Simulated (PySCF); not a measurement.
# Geometry relaxation of C$_{4}$H$_{9}$InO (part 1 of 2)

System: C$_{4}$H$_{9}$InO (In(CO)Me3).
Method: PBE0-D3(BJ)/def2-SVP geometry optimisation, gas phase (PySCF 2.14.0).

It belongs to a series of runs on one base structure; here: donor: NH3 to CO.

Figures and captions count atoms from 1; PySCF's output counts them from 0.

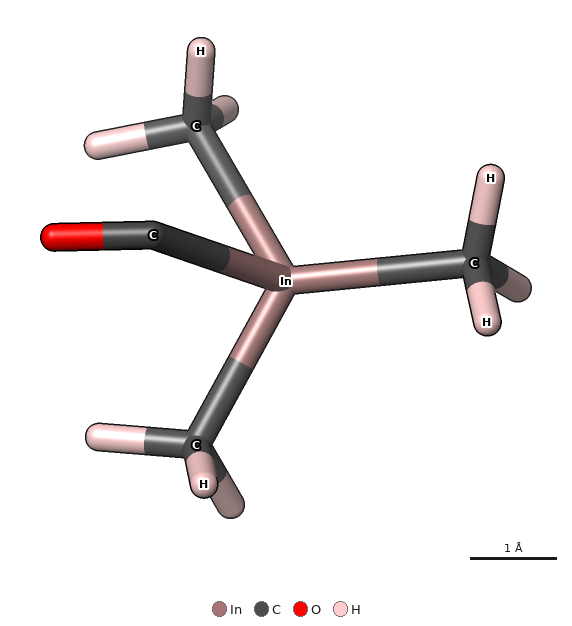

*The structure as given in the input (stick view, seen at a tilt). Sticks mark near contacts.*

Bond lengths as drawn: C–H 1.03 to 1.17 Å, C–In 2.20 to 2.41 Å and C–O 1.15 Å.

**Results in brief**

| quantity | value |
| --- | --- |
| outcome | converged |
| total energy | −422.715112 hartree |
| dipole moment | 1.30 D |
| point group | Cs |
| hardware | 1 CPU thread, shared host |
| wall time | 4.1 min |
| peak memory | 0.6 GiB |

**The input**
```
{"job": {"xc": "PBE0", "basis": "def2-SVP", "d3": "d3bj", "grid": 1, "maxiter": 30, "shake": 0.03, "kind": "geom"}, "charge": 0, "multiplicity": 1}
In     0.215660    -0.067280    -0.212920
C     -0.306740    -0.037750     2.135890
O     -1.345930    -0.050540     2.638170
C      2.397980     0.013250    -0.826590
H      2.383270    -0.012310    -1.934020
H      2.779320    -0.870080    -0.435860
H      2.832130     0.882710    -0.424080
C     -0.927520     1.961730    -0.116570
H     -1.030790     2.418380    -1.031050
H     -0.475280     2.633280     0.597360
H     -2.015760     1.774390     0.284760
C     -0.946550    -1.931210    -0.142750
H     -2.063290    -1.762090     0.178920
H     -0.498580    -2.641220     0.498270
H     -1.030690    -2.387350    -1.165530
```

The first line tells a small driver script what to run in PySCF; the rest is the geometry in Å.

Run as:
```bash
OMP_NUM_THREADS=1 python <driver script> task.json out
```

**Output**
```
step   0  E = -422.68221419  max force = 0.060730
step   1  E = -422.70875001  max force = 0.012846
step   2  E = -422.71151889  max force = 0.005869
step   3  E = -422.71271232  max force = 0.004660
step   4  E = -422.71321456  max force = 0.004951
step   5  E = -422.71367538  max force = 0.003037
step   6  E = -422.71392207  max force = 0.001531
step   7  E = -422.71421904  max force = 0.002642
step   8  E = -422.71439279  max force = 0.005523
step   9  E = -422.71456488  max force = 0.003500
step  10  E = -422.71478570  max force = 0.001037
step  11  E = -422.71487060  max force = 0.001244
step  12  E = -422.71499729  max force = 0.000811
step  13  E = -422.71503064  max force = 0.000731
step  14  E = -422.71506760  max force = 0.000593
step  15  E = -422.71510659  max force = 0.000409
step  16  E = -422.71511154  max force = 0.000252
optimisation converged
```

**Trajectory as extended XYZ (Å, eV, eV/Å), 17 frames, from step=0 to step=16**
```
15
Properties=species:S:1:pos:R:3:forces:R:3 step=0 energy=-11501.76889
In    0.2157   -0.0673   -0.2129    0.3411   1.1392  -0.9161
C    -0.3067   -0.0377    2.1359   -3.1228  -0.0250   1.6170
O    -1.3459   -0.0505    2.6382    2.8626   0.0587  -0.9469
C     2.3980    0.0132   -0.8266   -3.1024   0.2041  -1.3426
H     2.3833   -0.0123   -1.9340    0.2279   0.1193   0.3501
H     2.7793   -0.8701   -0.4359    1.2678  -1.9384   0.7837
H     2.8321    0.8827   -0.4241    0.8530   1.4010   0.5081
C    -0.9275    1.9617   -0.1166   -1.7590  -2.9445   3.0816
H    -1.0308    2.4184   -1.0311   -0.0497   1.2756  -2.7762
H    -0.4753    2.6333    0.5974    0.5155   0.4656   0.3738
H    -2.0158    1.7744    0.2848    1.8007   0.1468  -0.6812
C    -0.9466   -1.9312   -0.1427   -2.7593   1.0879  -1.3089
H    -2.0633   -1.7621    0.1789    1.9857  -0.1468  -0.3376
H    -0.4986   -2.6412    0.4983    0.6627  -1.1488   1.0420
H    -1.0307   -2.3874   -1.1655    0.2764   0.3055   0.5533
15
Properties=species:S:1:pos:R:3:forces:R:3 step=1 energy=-11502.49097
In    0.1935   -0.0236   -0.2318    0.1970   0.1516  -0.4888
C    -0.3266   -0.0037    2.2191   -0.5780  -0.0525   0.3821
O    -1.3060   -0.0116    2.7848    0.4615   0.0221   0.0154
C     2.2936    0.0218   -0.8094   -0.6606  -0.2484   0.2819
H     2.3129    0.0172   -1.9063    0.1991   0.0685  -0.0777
H     2.7478   -0.8994   -0.4252    0.3052   0.0558  -0.0530
H     2.7670    0.9204   -0.4005    0.2056   0.0075  -0.0750
C    -0.9066    1.8636   -0.1257   -0.3341  -0.2068   0.3074
H    -0.9913    2.3373   -1.1126    0.1136   0.0969  -0.0287
H    -0.4314    2.5489    0.5920    0.0760   0.1245  -0.1695
H    -1.9262    1.6612    0.2448    0.0212   0.0534  -0.0839
C    -0.9548   -1.8774   -0.1875   -0.1719  -0.0567  -0.1352
H    -1.9929   -1.7006    0.1310    0.0202   0.0436   0.1297
H    -0.4969   -2.6270    0.4738   -0.0012  -0.0442  -0.0166
H    -1.0150   -2.3032   -1.2025    0.1466  -0.0154   0.0121
15
Properties=species:S:1:pos:R:3:forces:R:3 step=2 energy=-11502.56632
In    0.1833   -0.0108   -0.2434    0.0377   0.1067  -0.3018
C    -0.3229   -0.0155    2.2917   -0.0135  -0.0261  -0.0329
O    -1.2620   -0.0215    2.9130   -0.0453   0.0069   0.2457
C     2.2872    0.0004   -0.8014   -0.1691  -0.1402   0.2488
H     2.3469    0.0091   -1.8988    0.0630   0.0441  -0.0592
H     2.7828   -0.9132   -0.4343    0.0328   0.1201  -0.0430
H     2.7941    0.8905   -0.4010    0.0470  -0.0461  -0.0627
C    -0.9450    1.8719   -0.1368    0.1307  -0.0414  -0.0386
H    -1.0050    2.3427   -1.1341    0.0504  -0.0443   0.1162
H    -0.4638    2.5802    0.5565    0.0111   0.0232  -0.0913
H    -1.9651    1.6835    0.2174   -0.1580  -0.0085   0.0209
C    -0.9636   -1.8736   -0.2133    0.1338  -0.0568   0.0283
H    -1.9937   -1.6973    0.1174   -0.1275   0.0212   0.0695
H    -0.5025   -2.6316    0.4421   -0.0252   0.0579  -0.0639
H    -1.0035   -2.2908   -1.2309    0.0320  -0.0166  -0.0361
15
Properties=species:S:1:pos:R:3:forces:R:3 step=3 energy=-11502.59879
In    0.1666    0.0020   -0.2616   -0.0479  -0.1124  -0.1302
C    -0.3101   -0.0291    2.3650   -0.0011  -0.0123  -0.0837
O    -1.1952   -0.0357    3.0610   -0.0085   0.0013   0.1758
C     2.2649   -0.0059   -0.7867    0.2396  -0.0072   0.0604
H     2.3609    0.0161   -1.8847   -0.0338   0.0015   0.0038
H     2.7852   -0.9091   -0.4281   -0.0822   0.0379  -0.0110
H     2.7929    0.8763   -0.3916   -0.0465  -0.0139  -0.0103
C    -0.9589    1.8627   -0.1589    0.0145   0.1340  -0.0709
H    -0.9931    2.3212   -1.1630   -0.0373  -0.0530   0.0686
H    -0.4699    2.5890    0.5089   -0.0371  -0.0085   0.0129
H    -1.9913    1.6916    0.1832    0.0329   0.0351  -0.0136
C    -0.9737   -1.8638   -0.2417    0.0493  -0.0020   0.0814
H    -2.0064   -1.6943    0.1007    0.0205  -0.0334  -0.0474
H    -0.5049   -2.6232    0.4049   -0.0113   0.0357  -0.0258
H    -0.9996   -2.2741   -1.2633   -0.0512  -0.0030  -0.0101
15
Properties=species:S:1:pos:R:3:forces:R:3 step=4 energy=-11502.61246
In    0.1493    0.0019   -0.2792   -0.0968  -0.0243  -0.0362
C    -0.2825   -0.0472    2.4166   -0.0726   0.0001  -0.0522
O    -1.1098   -0.0552    3.1812    0.0904   0.0009   0.0544
C     2.2580   -0.0102   -0.7771    0.2546   0.0727  -0.0036
H     2.3736    0.0181   -1.8740   -0.0654  -0.0231   0.0205
H     2.7803   -0.9097   -0.4164   -0.0939  -0.0213   0.0101
H     2.7874    0.8703   -0.3798   -0.0767  -0.0002   0.0221
C    -0.9737    1.8753   -0.1812    0.1094   0.0531  -0.0885
H    -1.0006    2.3216   -1.1894   -0.0427  -0.0364   0.0056
H    -0.4825    2.6115    0.4733   -0.0195  -0.0288   0.0497
H    -2.0093    1.7218    0.1550    0.0025  -0.0039   0.0190
C    -0.9850   -1.8669   -0.2619    0.0655   0.0165   0.0262
H    -2.0171   -1.7080    0.0840   -0.0121  -0.0169  -0.0323
H    -0.5088   -2.6254    0.3781    0.0087   0.0092   0.0041
H    -1.0123   -2.2739   -1.2852   -0.0516   0.0024   0.0013
15
Properties=species:S:1:pos:R:3:forces:R:3 step=5 energy=-11502.62500
In    0.1223    0.0022   -0.3059   -0.0658  -0.0269   0.0548
C    -0.2262   -0.0624    2.4613   -0.0422   0.0093  -0.0933
O    -0.9614   -0.0722    3.3143    0.0480  -0.0021   0.0252
C     2.2431   -0.0074   -0.7630    0.1562   0.0971  -0.0307
H     2.3777    0.0231   -1.8575   -0.0453  -0.0325   0.0175
H     2.7535   -0.9072   -0.3913   -0.0464  -0.0547   0.0182
H     2.7595    0.8749   -0.3546   -0.0552   0.0066   0.0343
C    -0.9829    1.8819   -0.2124    0.0581   0.0356  -0.0558
H    -1.0130    2.3139   -1.2250   -0.0274   0.0096  -0.0414
H    -0.4867    2.6225    0.4328    0.0037  -0.0270   0.0438
H    -2.0197    1.7439    0.1262   -0.0019  -0.0212   0.0325
C    -1.0043   -1.8686   -0.2852    0.0236   0.0208  -0.0310
H    -2.0362   -1.7219    0.0664   -0.0007   0.0013  -0.0051
H    -0.5163   -2.6245    0.3472    0.0192  -0.0169   0.0225
H    -1.0424   -2.2741   -1.3092   -0.0239   0.0011   0.0085
15
Properties=species:S:1:pos:R:3:forces:R:3 step=6 energy=-11502.63171
In    0.1077   -0.0011   -0.3211   -0.0250   0.0167   0.0671
C    -0.2021   -0.0662    2.4589   -0.0510   0.0119  -0.0788
O    -0.8897   -0.0762    3.3509    0.0525  -0.0046   0.0129
C     2.2377   -0.0033   -0.7501    0.0201   0.0446  -0.0075
H     2.3811    0.0236   -1.8428   -0.0047  -0.0165   0.0089
H     2.7328   -0.9068   -0.3674   -0.0008  -0.0287   0.0107
H     2.7371    0.8821   -0.3297   -0.0125   0.0009   0.0185
C    -0.9834    1.8878   -0.2296   -0.0043  -0.0080  -0.0280
H    -1.0220    2.3194   -1.2422   -0.0072   0.0195  -0.0239
H    -0.4809    2.6218    0.4183    0.0160  -0.0159   0.0135
H    -2.0185    1.7534    0.1178    0.0109  -0.0141   0.0179
C    -1.0123   -1.8730   -0.2960   -0.0101  -0.0001  -0.0385
H    -2.0435   -1.7306    0.0596    0.0067   0.0061   0.0109
H    -0.5173   -2.6256    0.3357    0.0103  -0.0116   0.0103
H    -1.0594   -2.2815   -1.3184   -0.0010   0.0000   0.0059
15
Properties=species:S:1:pos:R:3:forces:R:3 step=7 energy=-11502.63979
In    0.0766   -0.0010   -0.3508    0.0404   0.0155   0.0897
C    -0.1483   -0.0710    2.4514   -0.0438   0.0171  -0.0835
O    -0.7205   -0.0844    3.4210    0.0514  -0.0090   0.0129
C     2.2232    0.0011   -0.7154   -0.1358  -0.0370   0.0156
H     2.3968    0.0221   -1.8027    0.0403   0.0108  -0.0031
H     2.6918   -0.9079   -0.3121    0.0418   0.0126   0.0047
H     2.6963    0.8887   -0.2724    0.0402  -0.0013  -0.0016
C    -0.9945    1.8961   -0.2651   -0.0567  -0.0199  -0.0117
H    -1.0474    2.3296   -1.2769    0.0126   0.0189   0.0144
H    -0.4767    2.6186    0.3838    0.0189   0.0066  -0.0213
H    -2.0244    1.7678    0.0999   -0.0001  -0.0029   0.0040
C    -1.0313   -1.8777   -0.3228   -0.0256  -0.0234  -0.0360
H    -2.0595   -1.7435    0.0443    0.0026   0.0111   0.0246
H    -0.5224   -2.6253    0.3049   -0.0044  -0.0003  -0.0080
H    -1.0923   -2.2893   -1.3431    0.0184   0.0012  -0.0005
15
Properties=species:S:1:pos:R:3:forces:R:3 step=8 energy=-11502.64452
In    0.0134    0.0047   -0.4048    0.0696   0.0269   0.1429
C    -0.0091   -0.0821    2.4312   -0.0290   0.0264  -0.1237
O    -0.2944   -0.1079    3.5194    0.0187  -0.0079   0.0279
C     2.1828    0.0012   -0.6324   -0.2840  -0.1252   0.0135
H     2.4304    0.0133   -1.7041    0.0905   0.0451  -0.0111
H     2.6003   -0.9162   -0.1916    0.0853   0.0612   0.0028
H     2.6134    0.8883   -0.1490    0.1045  -0.0038  -0.0221
C    -1.0360    1.9134   -0.3330   -0.0943  -0.0481   0.0159
H    -1.1164    2.3484   -1.3431    0.0392   0.0050   0.0588
H    -0.4901    2.6220    0.3086    0.0134   0.0366  -0.0582
H    -2.0552    1.7953    0.0659    0.0077   0.0044  -0.0188
C    -1.0750   -1.8804   -0.3783   -0.0439  -0.0535  -0.0232
H    -2.0952   -1.7613    0.0158    0.0088   0.0160   0.0332
H    -0.5394   -2.6224    0.2355   -0.0245   0.0120  -0.0281
H    -1.1622   -2.2923   -1.3963    0.0380   0.0051  -0.0097
```

Hardware: one thread of AMD EPYC 7R43. The machine was shared with other jobs.
